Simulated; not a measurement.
# Simulated STM of Pb(310)

Wanted: filled- and empty-state images of Pb(310).

Main program and level: unnamed code; plane-wave DFT, LDA, built-in PAW, in the first sound run; inputs show where later runs differ.

## Step 1: The structure

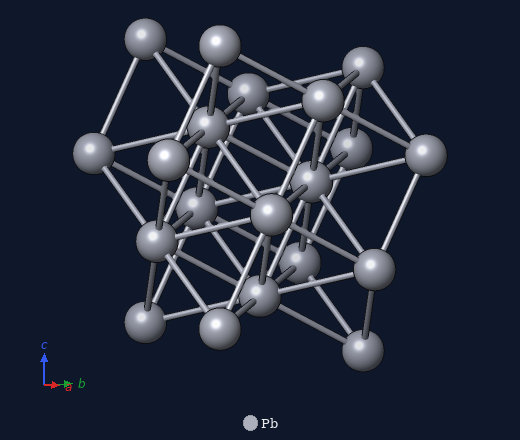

The starting structure, seen from the side, with the c axis up (lead light grey). Some periodic images of atoms are drawn too.

The cell holds 12 atoms: 12 Pb. Cell: a = 4.950 Å, b = 7.827 Å, c = 25.609 Å, α = 90.0°, β = 90.0°, γ = 90.0°. Vacuum lies along c.

## Step 2: Relaxing the slab

The structure is relaxed first, because levels and dipoles at a surface follow the positions of the outer atoms.

Input file input.yaml:

```yaml
crystal:
  lattice:
    - [4.95, 0.0, 0.0]
    - [0.0, 7.82663721, 0.0]
    - [0.0, 0.0, 25.6093009298]
  atoms:
    - { symbol: Pb, position: [0.5, 0.9, 0.331910661] }
    - { symbol: Pb, position: [0.0, 0.2, 0.362472359] }
    - { symbol: Pb, position: [0.5, 0.5, 0.393034057] }
    - { symbol: Pb, position: [0.0, 0.8, 0.423595755] }
    - { symbol: Pb, position: [0.5, 0.1, 0.454157453] }
    - { symbol: Pb, position: [0.0, 0.4, 0.484719151] }
    - { symbol: Pb, position: [0.5, 0.7, 0.515280849] }
    - { symbol: Pb, position: [0.0, 0.0, 0.545842547] }
    - { symbol: Pb, position: [0.5, 0.3, 0.576404245] }
    - { symbol: Pb, position: [0.0, 0.6, 0.606965943] }
    - { symbol: Pb, position: [0.5, 0.9, 0.637527641] }
    - { symbol: Pb, position: [0.0, 0.2, 0.668089339] }
kpoints:
  mp_grid: { grid: [6, 4, 1] }
hamiltonian:
  xc: lda
scf:
  occupations: { method: fermi_dirac, width: 0.1 }
  convergence: { dr2_threshold: 1.0e-08 }
efield:
  axis: 3
  dipole_correction: true
  ramp_position: 0.97
  ramp_width: 0.06
relax:
  f_tol: 0.015
  max_steps: 90
  constraints: [{ sites: [0, 1, 2, 3] }]
output:
  write_potential: true
  write_density: true
  volumetric_format: npy
```

On the command line:

```
$ dft run input.yaml --threads 4 --pin off --max-ram 6144MiB --backend cpu --events-out ev --progress --plain --runs-dir out
```

Numbers of over 12 decimals in the logs are rounded to 6 here.

Log:

```text
Engine: dft, x86_64-unknown-linux-gnu
Pseudopotentials: kind: paw
Pseudopotential: Pb, paw, valence charge 14, recommended cutoff 420 eV (normal), Pb.paw
Functional definition: SPW92
  exchange = slater_x
  correlation = pw_c
Crystal: 12 atoms, lattice volume = 992.152 Å³
Basis set: ecut = 420 eV, 19359 PW (Γ)
Bands: 101, of which v1, the nominal top of the filled ones, is band 84 counted from 1 (83 counted from 0)
Symmetry: 2 space group operations
k-points: 12 of 24 (time reversal used)
Non-local potential: Pb, projectors of the file, l = 0: 2, l = 1: 2, l = 2: 2, l = 3: 2
PAW form: soft (Blöchl's): semilocal exchange-correlation on the pseudo side does not see the compensation charge
PAW frozen core: Pb, regenerated for the run's functional, and the local potential with it (the file was generated under x = pbe(κ = 0.804, μ = 0.219515), c = pbe(β = 0.066725))
PAW one-centre angular grid: Pb, 590 points (default); XC on 64 Gauss nodes
Initial density: superposition of atomic densities (neutral atoms: chi_scale 0, normalization atom), corrected by the library's trained network
Initial wavefunctions: pseudopotential atomic-orbital guess
Functional: x = slater, c = lda
SCF iter   1: F=—  HF=-139225.238689 eV  |F-HF|=—  |Δ(HF+E_count)|=         —  Δρ=3.00e-3  dr2=5.72e-2  ethr=1.77e-3  p=0.000 e·Å  D=8.69e-14 V/Å  ΔV_dip=-0.00 eV  dr2_dipole=1.54e-7  V_vac-E_F(+/−)=3.93/3.93 eV  ⟨swp⟩=8.1  Hψ=5002  notcnv=0  defer=6
efield: sawtooth ramp at fractional position 0.9700 (set: `efield.ramp_position`, or a place that a band, a saddle search or an elastic batch's reference lends), width 0.0600; the density the first Hamiltonian is built on has a dipole p = 0.000 e·Å; the dipole correction subtracts the counter field D = 8.69e-14 V/Å, which shifts the + side's vacuum level by -0.00 eV against the − side's; the planar-averaged density in the ramp window peaks in size at 5.7e-6 e/Å³
preconditioner: auto → LDOS  [metal: Δε(μ)=0.037 eV  Ē_g=15.416 eV  σ=0.100 eV  W_gap=0.09  n_scr=138 (ndim 8)  ℏωp=15.3 eV  f_vac=0.564  D(μ)=9.06/eV (n_scr^D=30)  β→1.0]
SCF iter   2: F=—  HF=-139225.234583 eV  |F-HF|=—  |Δ(HF+E_count)|=   4.11e-3  Δρ=1.32e-3  dr2=1.43e-2  ethr=3.41e-5  p=-0.000 e·Å  D=-4.29e-7 V/Å  ΔV_dip=0.00 eV  dr2_dipole=7.25e-8  V_vac-E_F(+/−)=3.98/3.98 eV  ⟨swp⟩=2.0  Hψ=2601  notcnv=0  defer=11
SCF iter   3: F=—  HF=-139225.228382 eV  |F-HF|=—  |Δ(HF+E_count)|=   6.20e-3  Δρ=2.98e-4  dr2=7.30e-4  ethr=8.49e-6  p=-0.000 e·Å  D=-1.07e-6 V/Å  ΔV_dip=0.00 eV  dr2_dipole=1.14e-9  V_vac-E_F(+/−)=3.98/3.98 eV  ⟨swp⟩=2.1  Hψ=2216  notcnv=0  defer=11
SCF iter   4: F=—  HF=-139225.228290 eV  |F-HF|=—  |Δ(HF+E_count)|=   9.18e-5  Δρ=4.87e-5  dr2=3.74e-5  ethr=4.34e-7  p=0.000 e·Å  D=1.04e-6 V/Å  ΔV_dip=-0.00 eV  dr2_dipole=7.14e-11  V_vac-E_F(+/−)=3.98/3.98 eV  ⟨swp⟩=2.0  Hψ=2225  notcnv=0  defer=11
SCF iter   5: F=—  HF=-139225.228300 eV  |F-HF|=—  |Δ(HF+E_count)|=   1.02e-5  Δρ=2.05e-5  dr2=5.89e-6  ethr=2.22e-8  p=0.000 e·Å  D=4.30e-7 V/Å  ΔV_dip=-0.00 eV  dr2_dipole=4.10e-11  V_vac-E_F(+/−)=3.98/3.98 eV  ⟨swp⟩=2.0  Hψ=2247  notcnv=0  defer=11
SCF iter   6: F=—  HF=-139225.228460 eV  |F-HF|=—  |Δ(HF+E_count)|=   1.60e-4  Δρ=3.91e-6  dr2=3.20e-7  ethr=3.51e-9  p=0.000 e·Å  D=4.01e-7 V/Å  ΔV_dip=-0.00 eV  dr2_dipole=3.71e-11  V_vac-E_F(+/−)=3.98/3.98 eV  ⟨swp⟩=2.0  Hψ=2219  notcnv=0  defer=11
SCF iter   7: F=—  HF=-139225.228460 eV  |F-HF|=—  |Δ(HF+E_count)|=   5.70e-8  Δρ=8.91e-7  dr2=1.21e-8  ethr=1.90e-10  p=0.000 e·Å  D=1.54e-7 V/Å  ΔV_dip=-0.00 eV  dr2_dipole=1.37e-13  V_vac-E_F(+/−)=3.98/3.98 eV  ⟨swp⟩=3.0  Hψ=2512  notcnv=0  defer=11
SCF iter   8: F=-139225.228460 eV  HF=-139225.228460 eV  |F-HF|=3.20e-10  |Δ(HF+E_count)|=  6.98e-10  Δρ=3.52e-7  dr2=1.97e-9  ethr=5.95e-12  p=0.000 e·Å  D=7.76e-8 V/Å  ΔV_dip=-0.00 eV  dr2_dipole=2.48e-13  V_vac-E_F(+/−)=3.98/3.98 eV  ⟨swp⟩=9.7  Hψ=8412  notcnv=0
SCF 1 converged in 8 iterations: F = -139225.228460 eV  dr2 = 1.97e-9
  greatest PAW one-centre occupation: 0.979 electrons in one spin orbital (limit 2), on the Pb atom at site 0 (counted from 0), in its partial waves of l = 2
relax step   1: F+E_penalty+E_count = -139225.22846016 eV  Δ(F+E_penalty+E_count) = +0.000e0 eV  max|allowed force component| = 8.242e-1 eV/Å  Δτ_max = 0.0000 Å  (8 SCF iters, accepted)
Initial density: handed on by an earlier stage of this run
Initial wavefunctions: those handed on with the density
iter 1 solved again at ethr=7.30e-6 eV; its pass at ethr=3.10e-3 eV (dr2=1.23e-2 eV) is discarded
SCF iter   1: F=—  HF=-139225.423755 eV  |F-HF|=—  |Δ(HF+E_count)|=         —  Δρ=9.78e-4  dr2=1.33e-2  ethr=7.30e-6  p=0.000 e·Å  D=5.64e-8 V/Å  ΔV_dip=-0.00 eV  dr2_dipole=5.39e-4  V_vac-E_F(+/−)=4.00/4.00 eV  ⟨swp⟩=2.2  Hψ=5456  notcnv=0  defer=8
efield: sawtooth ramp at fractional position 0.9700 (set: `efield.ramp_position`, or a place that a band, a saddle search or an elastic batch's reference lends), width 0.0600; the density the first Hamiltonian is built on has a dipole p = 0.000 e·Å; the dipole correction subtracts the counter field D = 5.64e-8 V/Å, which shifts the + side's vacuum level by -0.00 eV against the − side's; the planar-averaged density in the ramp window peaks in size at 2.6e-7 e/Å³
preconditioner: auto → LDOS  [metal: Δε(μ)=0.014 eV  Ē_g=15.495 eV  σ=0.100 eV  W_gap=0.03  n_scr=138 (ndim 8)  ℏωp=15.3 eV  f_vac=0.570  D(μ)=8.94/eV (n_scr^D=30)  β→1.0]
SCF iter   2: F=—  HF=-139225.421839 eV  |F-HF|=—  |Δ(HF+E_count)|=   1.92e-3  Δρ=4.00e-4  dr2=3.59e-3  ethr=7.30e-6  p=-0.007 e·Å  D=-1.26e-3 V/Å  ΔV_dip=0.03 eV  dr2_dipole=6.74e-4  V_vac-E_F(+/−)=4.03/4.00 eV  ⟨swp⟩=2.1  Hψ=2220  notcnv=0  defer=8
SCF iter   3: F=—  HF=-139225.421291 eV  |F-HF|=—  |Δ(HF+E_count)|=   5.48e-4  Δρ=1.91e-4  dr2=4.70e-4  ethr=2.13e-6  p=-0.007 e·Å  D=-1.22e-3 V/Å  ΔV_dip=0.03 eV  dr2_dipole=1.50e-5  V_vac-E_F(+/−)=4.03/4.00 eV  ⟨swp⟩=2.0  Hψ=2217  notcnv=0  defer=8
SCF iter   4: F=—  HF=-139225.421184 eV  |F-HF|=—  |Δ(HF+E_count)|=   1.07e-4  Δρ=3.48e-5  dr2=2.32e-5  ethr=2.80e-7  p=-0.007 e·Å  D=-1.37e-3 V/Å  ΔV_dip=0.03 eV  dr2_dipole=1.85e-7  V_vac-E_F(+/−)=4.03/4.00 eV  ⟨swp⟩=2.0  Hψ=2225  notcnv=0  defer=8
SCF iter   5: F=—  HF=-139225.421176 eV  |F-HF|=—  |Δ(HF+E_count)|=   8.18e-6  Δρ=1.42e-5  dr2=2.41e-6  ethr=1.38e-8  p=-0.008 e·Å  D=-1.40e-3 V/Å  ΔV_dip=0.04 eV  dr2_dipole=1.63e-9  V_vac-E_F(+/−)=4.03/4.00 eV  ⟨swp⟩=2.0  Hψ=2234  notcnv=0  defer=8
[...]
SCF iter   7: F=—  HF=-139225.526712 eV  |F-HF|=—  |Δ(HF+E_count)|=   4.71e-8  Δρ=1.14e-6  dr2=2.17e-8  ethr=1.12e-10  p=-0.012 e·Å  D=-2.25e-3 V/Å  ΔV_dip=0.06 eV  dr2_dipole=6.18e-10  V_vac-E_F(+/−)=4.06/4.01 eV  ⟨swp⟩=2.8  Hψ=2501  notcnv=0  defer=8
SCF iter   8: F=-139225.526712 eV  HF=-139225.526712 eV  |F-HF|=2.01e-9  |Δ(HF+E_count)|=   1.69e-9  Δρ=2.89e-7  dr2=1.35e-9  ethr=5.95e-12  p=-0.012 e·Å  D=-2.25e-3 V/Å  ΔV_dip=0.06 eV  dr2_dipole=6.77e-12  V_vac-E_F(+/−)=4.06/4.01 eV  ⟨swp⟩=9.5  Hψ=8342  notcnv=0
SCF 3 converged in 8 iterations: F = -139225.526712 eV  dr2 = 1.35e-9
relax step   3: F+E_penalty+E_count = -139225.52671227 eV  Δ(F+E_penalty+E_count) = -1.054e-1 eV  max|allowed force component| = 1.284e-1 eV/Å  Δτ_max = 0.1948 Å  (8 SCF iters, accepted)
[...]
relax step   4: F+E_penalty+E_count = -139225.56895537 eV  Δ(F+E_penalty+E_count) = -4.224e-2 eV  max|allowed force component| = 4.944e-2 eV/Å  Δτ_max = 0.1950 Å  (8 SCF iters, accepted)
[...]
relax step   5: F+E_penalty+E_count = -139225.57156475 eV  Δ(F+E_penalty+E_count) = -2.609e-3 eV  max|allowed force component| = 1.744e-2 eV/Å  Δτ_max = 0.0249 Å  (6 SCF iters, accepted)
SCF iter   1: F=—  HF=-139225.571915 eV  |F-HF|=—  |Δ(HF+E_count)|=         —  Δρ=1.35e-4  dr2=2.40e-4  ethr=2.93e-6  p=-0.010 e·Å  D=-1.80e-3 V/Å  ΔV_dip=0.05 eV  dr2_dipole=1.67e-5  V_vac-E_F(+/−)=4.04/4.00 eV  ⟨swp⟩=3.9  Hψ=3178  notcnv=0  defer=11
efield: sawtooth ramp at fractional position 0.9700 (set: `efield.ramp_position`, or a place that a band, a saddle search or an elastic batch's reference lends), width 0.0600; the density the first Hamiltonian is built on has a dipole p = -0.010 e·Å; the dipole correction subtracts the counter field D = -1.80e-3 V/Å, which shifts the + side's vacuum level by +0.05 eV against the − side's; the planar-averaged density in the ramp window peaks in size at 1.7e-7 e/Å³
preconditioner: auto → LDOS  [metal: Δε(μ)=0.052 eV  Ē_g=15.601 eV  σ=0.100 eV  W_gap=0.13  n_scr=138 (ndim 8)  ℏωp=15.3 eV  f_vac=0.582  D(μ)=8.03/eV (n_scr^D=22)  β→1.0]
SCF iter   2: F=—  HF=-139225.571878 eV  |F-HF|=—  |Δ(HF+E_count)|=   3.70e-5  Δρ=8.44e-5  dr2=8.73e-5  ethr=1.43e-7  p=-0.010 e·Å  D=-1.77e-3 V/Å  ΔV_dip=0.05 eV  dr2_dipole=7.91e-10  V_vac-E_F(+/−)=4.04/4.00 eV  ⟨swp⟩=2.0  Hψ=2424  notcnv=0  defer=11
SCF iter   3: F=—  HF=-139225.571854 eV  |F-HF|=—  |Δ(HF+E_count)|=   2.40e-5  Δρ=2.20e-5  dr2=5.77e-6  ethr=5.20e-8  p=-0.010 e·Å  D=-1.77e-3 V/Å  ΔV_dip=0.05 eV  dr2_dipole=2.98e-8  V_vac-E_F(+/−)=4.04/4.00 eV  ⟨swp⟩=2.0  Hψ=2217  notcnv=0  defer=11
SCF iter   4: F=—  HF=-139225.572019 eV  |F-HF|=—  |Δ(HF+E_count)|=   1.64e-4  Δρ=4.10e-6  dr2=2.84e-7  ethr=3.43e-9  p=-0.010 e·Å  D=-1.78e-3 V/Å  ΔV_dip=0.05 eV  dr2_dipole=1.33e-8  V_vac-E_F(+/−)=4.04/4.00 eV  ⟨swp⟩=2.0  Hψ=2252  notcnv=0  defer=11
SCF iter   5: F=—  HF=-139225.572019 eV  |F-HF|=—  |Δ(HF+E_count)|=   1.22e-7  Δρ=1.33e-6  dr2=2.76e-8  ethr=1.69e-10  p=-0.010 e·Å  D=-1.78e-3 V/Å  ΔV_dip=0.05 eV  dr2_dipole=6.86e-10  V_vac-E_F(+/−)=4.04/4.00 eV  ⟨swp⟩=2.2  Hψ=2230  notcnv=0  defer=11
SCF iter   6: F=-139225.572019 eV  HF=-139225.572019 eV  |F-HF|=8.73e-11  |Δ(HF+E_count)|=  8.15e-10  Δρ=3.73e-7  dr2=2.26e-9  ethr=5.95e-12  p=-0.010 e·Å  D=-1.78e-3 V/Å  ΔV_dip=0.05 eV  dr2_dipole=9.54e-11  V_vac-E_F(+/−)=4.04/4.00 eV  ⟨swp⟩=9.4  Hψ=8965  notcnv=0
SCF 6 converged in 6 iterations: F = -139225.572019 eV  dr2 = 2.26e-9
relax step   6: F+E_penalty+E_count = -139225.57201870 eV  Δ(F+E_penalty+E_count) = -4.540e-4 eV  max|allowed force component| = 6.475e-3 eV/Å  Δτ_max = 0.0200 Å  (6 SCF iters, accepted)
NSCF: frozen V_eff on 12 k-points
the band table was solved once a step of the walk had ended and its energy, with any forces and stress, was formed, with the checks that follow a solve (5703 applications of the Hamiltonian). They found nothing against the state; the energy, forces and stress were not computed again (output.eigenvalues in the input reference)
WARN: The output density's exchange-correlation potential varies sharply where the density is thin. Do not read a vacuum level from v_tot or v_xc, or from such a field of the output density. On a cell that repeats whose density bears no net charge and no dipole along the vacuum's axis use v_es (v_loc + v_h of the components); under efield.dipole_correction with no amplitude use v_es + v_field, which holds any externa [...]
SCF converged after 6 iterations
Free energy (F): -139225.572019 eV
Harris-Foulkes:  -139225.572019 eV  (|F-HF|=8.73e-11)
Internal energy: -139225.313574 eV  (E = F + TS)
E sigma→0 (E₀):  -139225.442796 eV
Entropy (-TS):   -0.258445 eV (-21.537 meV/atom)
Fermi energy:    1.349301 eV
Dipole field:    D = -0.001774 V/Å  (p = -0.009725 e·Å, saw-weighted, corrected)
Work function:   Φ+ = 4.0447 eV   Φ− = 3.9993 eV
Levels:          The Fermi level and band energies are counted from a zero that moves with the ramp; work functions are not
--- Per-component energies (eV) ---
  E_band       = -2044.928914
  E_kinetic    = 3474.990483
  E_local      = -131951.992232  (includes V_loc(G=0)·N_el)
  E_nonlocal   = 4243.506226
  E_hartree    = 63914.327631
  E_xc         = -2628.056372
  E_vxc        = -1600.196736  (∫ρ·V_xc dr)
  E_paw        = -121230.502170  (= ΣΔE_a)
  E_vpaw       = -4039.838118  (= ΣTr[D̂ρ^β])
  E_aug_tail   = 0.000560  (compensation charges beyond the density's cutoff)
  E_efield     = 0.000009  (sawtooth field / dipole correction)
  E_vefield    = -0.054952  (∫n·V_field dr)
  E_ewald      = 44953.344855
  E_core_change = -0.932563  (= ΣΔE_core)
  E_smearing   = -0.258445  (= −TS)
  E_closure    = 0.000000  (closes the sum)
  Σ components = -139225.572019   (vs F -139225.572019, Δ=0.00e0)
--- Forces (eV/Å), atoms counted from 1 ---
  atom   1  Pb     0.00000000    -0.00397738     0.66758870
  atom   2  Pb     0.00000000    -0.29107414    -0.09396331
  atom   3  Pb     0.00000000     0.19869035    -0.00964304
  atom   4  Pb     0.00000000     0.09924894    -0.55975713
  atom   5  Pb     0.00000000    -0.00192988    -0.00005956
  atom   6  Pb     0.00000000    -0.00267949    -0.00108231
  atom   7  Pb     0.00000000     0.00494432    -0.00525532
  atom   8  Pb     0.00000000     0.00382451    -0.00322594
  atom   9  Pb     0.00000000     0.00003748     0.00133002
  atom  10  Pb     0.00000000    -0.00647468     0.00424105
  atom  11  Pb     0.00000000     0.00065542     0.00612099
  atom  12  Pb     0.00000000    -0.00125642    -0.00600352
  max |Σ_I F_I| component: 2.91e-4 eV/Å
--- Band table (eV; the first three rows and the last of 12) ---
  k-point 0: bands = [... 80 lower, 0.9370, 0.9731, 1.0407, 1.1244, 1.2445, 1.6745, 1.7766, 2.2174, ... 13 higher]
  k-point 1: bands = [... 80 lower, 0.3172, 0.6958, 1.1173, 1.2530, 1.5229, 1.6166, 1.9143, 2.1672, ... 13 higher]
  k-point 2: bands = [... 80 lower, 0.3274, 0.5216, 0.9965, 1.0428, 1.4194, 1.7858, 2.1319, 2.4429, ... 13 higher]
  k-point 11: bands = [... 80 lower, 0.2990, 0.3201, 0.4365, 0.5402, 0.6028, 0.6416, 1.8829, 1.8846, ... 13 higher]
--- Relaxed structure (6 steps of the walk, 6 accepted, 0 SCFs on fresh bases) ---
  F+E_penalty+E_count = -139225.57201870 eV   max|allowed force component| = 6.475e-3 eV/Å
  atoms:
    - { symbol: Pb, position: [0.5, 0.9, 0.331910661] }
    - { symbol: Pb, position: [0.0, 0.200000, 0.362472359] }
    - { symbol: Pb, position: [0.5, 0.5, 0.393034057] }
    - { symbol: Pb, position: [0.0, 0.800000, 0.423596] }
    - { symbol: Pb, position: [0.5, 0.098489, 0.444737] }
    - { symbol: Pb, position: [0.0, 0.399110, 0.475515] }
    - { symbol: Pb, position: [0.5, 0.693381, 0.513702] }
    - { symbol: Pb, position: [0.0, -0.0056958, 0.537501] }
    - { symbol: Pb, position: [0.5, 0.297387, 0.567000] }
    - { symbol: Pb, position: [0.0, 0.594932, 0.595214] }
    - { symbol: Pb, position: [0.5, 0.915501, 0.623216] }
    - { symbol: Pb, position: [0.0, 0.203868, 0.645661] }
```

Elapsed: 2 min, on 4 threads of Intel Xeon Platinum 8488C (Sapphire Rapids), shared host; peak memory 2.3 GiB.

The steps of the relaxation:

```csv
step,energy less that of the first step (eV),largest force component (eV/Å)
1,0.0000,0.8242
2,-0.1929,0.4454
3,-0.2983,0.1284
4,-0.3405,0.0494
5,-0.3431,0.0174
6,-0.3436,0.0065
```

Forces are held to the 2 operations that the run works with; a distortion that breaks them can't arise in this run.

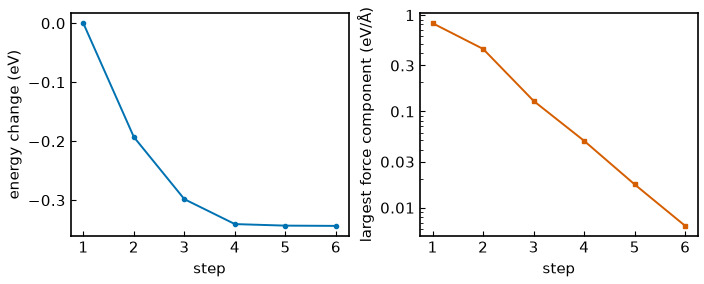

Energy and largest force along the relaxation.

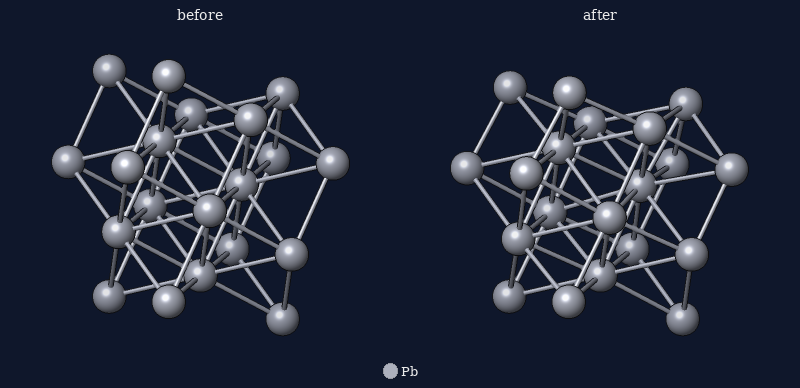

The structure before and after the relaxation, drawn at the same scale.

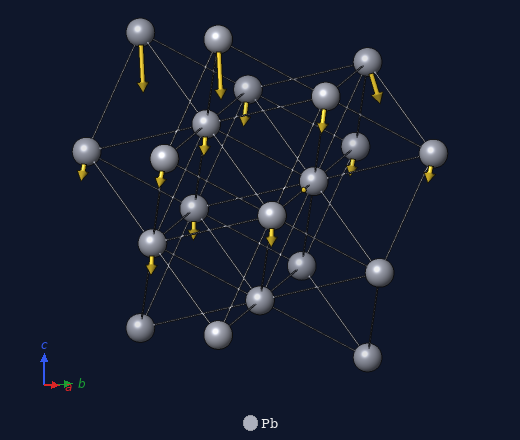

Displacements in the relaxation, exaggerated; the longest in the cell stands for 0.58 Å. Some periodic images of atoms are drawn too.

The atoms that moved most (Å):

```csv
atom,dx,dy,dz,length
Pb12,0.000,0.030,-0.574,0.575
Pb11,0.000,0.121,-0.367,0.386
Pb10,0.000,-0.040,-0.301,0.304
Pb9,0.000,-0.020,-0.241,0.242
Pb5,0.000,-0.012,-0.241,0.242
Pb6,0.000,-0.007,-0.236,0.236
Pb8,0.000,-0.045,-0.214,0.218
Pb7,0.000,-0.052,-0.040,0.066
```

This step gave:

```yaml
energy_at_zero_smearing: -139225.4428 eV
work_function_upper_face: 4.045 eV
work_function_lower_face: 3.999 eV
dipole_along_the_normal: -0.009725 e·Å
step_between_the_vacuum_levels: 0.04542 eV
```

The relaxation took 6 steps and lowered the energy by 0.34 eV; the largest force on the free atoms ends at 0.0065 eV/Å.

The work function of the upper face is 4.04 eV.

(Continued in part 2 of 3.)

[Logs are printed without paths, hosts, clocks, repeated set-up lines and the standing remarks that a program may print on its own settings, such as how far it seeks lower states.]

[Hosts, paths, dates, database ids (printed as entryN), source tags and the programs' standing remarks are cut or masked in the printed files.]
